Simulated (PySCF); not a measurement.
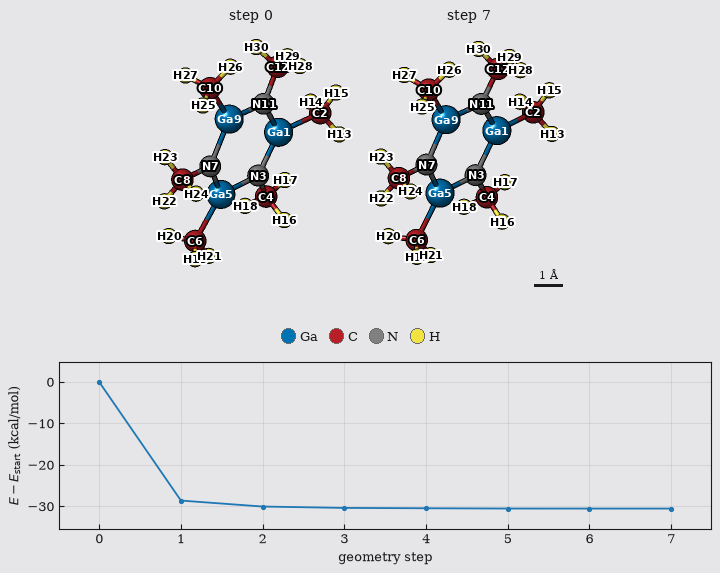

First and last geometry of a relaxation of C6H18Ga3N3, with the history of the run. A ball-and-stick model, seen from a free direction.

The start comes from GFN2-xTB. Its atoms were then displaced at random by about 0.03 Å.

Theory: PBE0-D3(BJ)/def2-SVP geometry optimisation, gas phase (PySCF). 

Read the history and describe the run.

Answer. It converged. H14 moves most after the best rigid fit: 0.32 Å. By element the largest moves are H 0.32 Å, C 0.19 Å, N 0.10 Å, Ga 0.10 Å. Near-neighbour distances that change, for instance: C4–H18 0.977 → 1.105 Å, Ga1–C2 2.056 → 1.966 Å, N3–C4 1.544 → 1.455 Å, C6–H20 1.027 → 1.102 Å. Bond angles that change, for instance: N3–C4–H16 103.8° → 112.9°, H17–C4–H18 114.6° → 106.1°, C2–Ga1–N3 126.3° → 121.0°. Over 7 geometry steps the energy falls by 30.5 kcal/mol.

Timing: the PBE0-D3(BJ)/def2-SVP geometry optimisation behind this (30 atoms in its input) needed 12 min (wall time) on 2 threads of Intel Xeon Platinum 8175M, with a peak memory of 3.6 GiB. The host was shared with other jobs.
